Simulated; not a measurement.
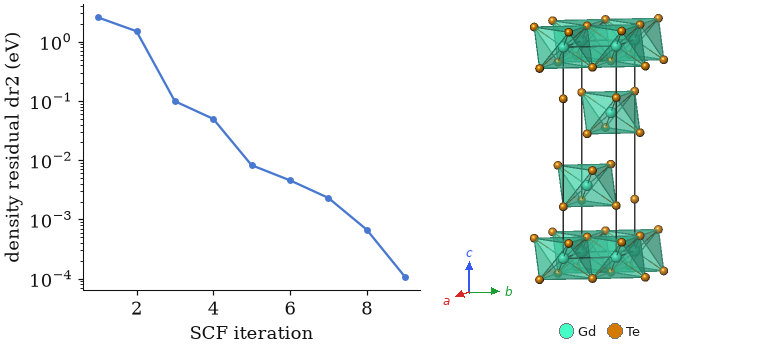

Beside the plot: the structure in its conventional cell.

The plot shows the SCF iterations of a calculation: density residual dr2. dr2 is the charge part; the magnetisation has a residual of its own.

GdTe₂ (3 atoms in the cell), run with an electronic-structure code.

```
crystal:
  lattice:
    - [2.291744825594, 1.323139491811, 6.055447742402]
    - [-2.291744825594, 1.323139491811, 6.055447742402]
    - [0.0, -2.6462789841, 6.055447742297]
  atoms:
    - { symbol: Gd, position: [0.0, 0.0, 0.0], spin: 7.0 }
    - { symbol: Te, position: [0.2443783865, 0.2443783865, 0.2443783865] }
    - { symbol: Te, position: [0.7556216135, 0.7556216135, 0.7556216135] }
basis:
  ecutwfc: 420
  ecutrho_ratio: 9
kpoints:
  mp_grid: { grid: [12, 12, 12] }
hamiltonian:
  xc: pbe
  hubbard: { sites: [{ species: Gd, l: f, u_eff: 6.0 }] }
scf:
  occupations: { method: tetrahedron }
output:
  forces: true
  stress: true
  write_density: true
  write_potential: true
  elf: true
  volumetric_format: npy
magnetization:
  spin_polarized: true
```

Run as:
```bash
dft run input.yaml --threads 2 --pin off --max-ram 2662MiB --backend cpu --events-out ev --progress --plain --runs-dir out
```

Question: Did the calculation converge?

Answer: It was still iterating, at step 9, when the time limit ended it. The residual is still falling at the last step (down to 1.1 × 10⁻⁴).

Question: What is the residual at the start and at the end?

Answer: It starts near 3 and ends near 10⁻⁴ eV.

Run time: the run behind this (3 atoms in its input) was stopped at its time limit after 45 s of wall time on 2 threads of Arm Neoverse V2, with a peak memory of 1.5 GiB. The host was shared, so the time is rough. The program was a development build.
